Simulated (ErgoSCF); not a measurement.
# One shape, several levels: PH2F (phosphinous fluoride(8ci,9ci))

We compute a comparison of 6 runs (HF/STO-3G, HF/3-21G, HF/cc-pVTZ, B3LYP/6-31G*, PBE0/def2-SVP, B3LYP/6-31+G*) of PH2F (phosphinous fluoride(8ci,9ci)). 

The calculation is run with ErgoSCF 3.8.

### 1 The system as given

PH2F has 4 atoms, charge 0, and is taken as a singlet. As SMILES, `FP`. Geometry: relaxed at GFN2-xTB.

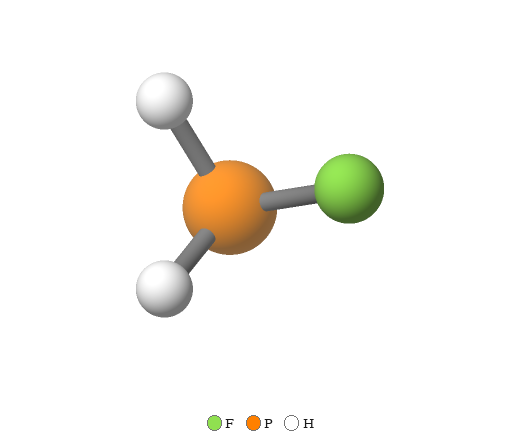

The structure, seen from a chosen angle (fluorine green, phosphorus orange, hydrogen white).

### 2 The energy at HF/STO-3G (run 1)

Input file input.ego:

```
# FH2P
set_nthreads(1)
molecule_inline Angstrom
F      1.160540     0.668850    -0.222660
P     -0.072030    -0.369080    -0.479670
H     -1.053910     0.574260    -0.129560
H     -0.034600    -0.874030     0.831900
EOF
scf.max_number_of_iterations = 120
spin_polarization = 0
scf.output_mulliken_pop = 1
scf.use_diagonalization = 1
tmpdir = "."
basis = "STO-3G"
run "HF"
```

The basis set STO-3G is read from a file made from the Basis Set Exchange's data (not shown).

Command:

```console
$ ergo input.ego
```

The log of the run:

```text
[...]
INSC SCF_general constructor, number of basis functions: 16
[...]
INSC Energy   1 =       -405.45064214703
[...]
INDE E_LUMO =          0.41770932000
[...]
INSC Energy  11 =       -436.08543081672  ( diff     -0.000000000001876 )
[...]
RESC CONVERGED after  11 iterations.
RESC FINAL ENERGY:       -436.08543081672
[...]
INSC SCF: dipole_moment_x [atomic units] =      -0.33851934
INSC SCF: dipole_moment_y [atomic units] =      -0.20752732
INSC SCF: dipole_moment_z [atomic units] =       0.04613647
[...]
```

Run time: 0.81 s. Hardware: 1 thread of Arm Neoverse V1, shared host; peak memory 0.26 GiB.

### 3 A single-point energy at HF/3-21G (run 2)

Input file molecule.xyz:

```xyz
4
FH2P
F      1.160540     0.668850    -0.222660
P     -0.072030    -0.369080    -0.479670
H     -1.053910     0.574260    -0.129560
H     -0.034600    -0.874030     0.831900
```

Input file job.ego:

```
set_nthreads("env")
molecule "molecule.xyz"
scf.use_diagonalization = 1
scf.output_mulliken_pop = 1
basis = "3-21G"
scf.max_number_of_iterations = 120
tmpdir = "."
run "HF"
```

The basis set 3-21G is read from a file made from the Basis Set Exchange's data (not shown).

Command:

```console
$ ergo job.ego
```

The log of the run:

```text
[...]
INSC SCF_general constructor, number of basis functions: 26
[...]
INSC Energy   1 =       -301.84823615972
[...]
INDE E_LUMO =          0.13165935808
[...]
INSC Energy  12 =       -439.03375740623  ( diff     -0.000000000018758 )
[...]
RESC CONVERGED after  12 iterations.
RESC FINAL ENERGY:       -439.03375740623
[...]
INSC SCF: dipole_moment_x [atomic units] =      -0.71140226
INSC SCF: dipole_moment_y [atomic units] =      -0.41897652
INSC SCF: dipole_moment_z [atomic units] =       0.12289783
[...]
```

Run time: 0.89 s. Hardware: 1 thread of Arm Neoverse V1, shared host; peak memory 0.26 GiB.

### 4 A single-point energy at HF/cc-pVTZ (run 3)

Input file run.inp:

```
set_nthreads(1)
molecule_inline Angstrom
F  1.160540 0.668850 -0.222660
P  -0.072030 -0.369080 -0.479670
H  -1.053910 0.574260 -0.129560
H  -0.034600 -0.874030 0.831900
EOF
scf.output_mulliken_pop = 1
basis = "cc-pVTZ"
scf.max_number_of_iterations = 120
scf.use_diagonalization = 1
tmpdir = "."
run "HF"
```

The basis set cc-pVTZ is read from a file made from the Basis Set Exchange's data (not shown).

Command:

```console
$ ergo run.inp
```

The log of the run:

```text
[...]
INSC SCF_general constructor, number of basis functions: 92
[...]
INSC Energy   1 =       -111.29716600562
[...]
INDE E_LUMO =          0.10547382242
[...]
INSC Energy  15 =       -441.40146393104  ( diff     -0.000000000001648 )
[...]
RESC CONVERGED after  15 iterations.
RESC FINAL ENERGY:       -441.40146393104
[...]
INSC SCF: dipole_moment_x [atomic units] =      -0.59292220
INSC SCF: dipole_moment_y [atomic units] =      -0.32727972
INSC SCF: dipole_moment_z [atomic units] =       0.13543858
[...]
```

Run time: 1.7 min. Hardware: 1 thread of Arm Neoverse V1, shared host; peak memory 0.27 GiB.

Runs 4 to 5 aren't shown in full; the table further down has their settings and results.

### 5 The energy at B3LYP/6-31+G(d) (spherical functions) (run 6)

Input file ergo.in:

```
set_nthreads("env")
scf.max_number_of_iterations = 120
basis = "6-31+G*"
tmpdir = "."
XC.angint = 41
XC.radint = 1e-11
XC.sparse_mode = 0
scf.use_diagonalization = 1
scf.output_mulliken_pop = 1
molecule_inline Angstrom
F      1.160540     0.668850    -0.222660
P     -0.072030    -0.369080    -0.479670
H     -1.053910     0.574260    -0.129560
H     -0.034600    -0.874030     0.831900
EOF
run "B3LYP-G"
```

The basis set 6-31+G* is read from a file made from the Basis Set Exchange's data (not shown).

Command:

```console
$ ergo < ergo.in
```

The log of the run:

```text
[...]
INDF Weighted mixed functional:
[...]
INSC Energy   1 =       -216.72290024394
[...]
INDE E_LUMO =         -0.04985769844
[...]
INSC Energy  16 =       -442.39951279022  ( diff     -0.000000000000739 )
[...]
RESC CONVERGED after  16 iterations.
RESC FINAL ENERGY:       -442.39951279022
[...]
INSC SCF: dipole_moment_x [atomic units] =      -0.61683567
INSC SCF: dipole_moment_y [atomic units] =      -0.32074986
INSC SCF: dipole_moment_z [atomic units] =       0.17063738
[...]
```

Wall time 7.2 s (1 thread of Arm Neoverse V1, shared host); peak memory 0.26 GiB.

### 6 The series

| run | level | integration grid | radint | angular grid order | energy (Eh) | dipole moment (D) | wall time |
| --- | --- | --- | --- | --- | --- | --- | --- |
| 1 | HF/STO-3G | – | – | – | -436.085431 | 1.02 | 0.81 s |
| 2 | HF/3-21G | – | – | – | -439.033757 | 2.12 | 0.89 s |
| 3 | HF/cc-pVTZ | – | – | – | -441.401464 | 1.76 | 1.7 min |
| 4 | B3LYP/6-31G* (spherical functions) | Turbo | 1e-11 | 41 | -442.381945 | 1.56 | 4.5 s |
| 5 | PBE0/def2-SVP | Turbo | 1e-11 | 41 | -441.974864 | 1.68 | 6 s |
| 6 | B3LYP/6-31+G* (spherical functions) | Turbo | 1e-11 | 41 | -442.399513 | 1.82 | 7.2 s |

### 7 Results

| quantity | value |
| --- | --- |
| run 6: total energy | -442.39951 Eh |
| run 6: dipole moment | 1.82 D |

The dipole moment runs from 1.02 D (HF/STO-3G) to 2.12 D (HF/3-21G). Totals of different functionals can't be ranked against each other. In run 1 the basis is minimal, so dipoles, gaps and forces are rough. All runs together took 2 min, the longest 1.7 min.
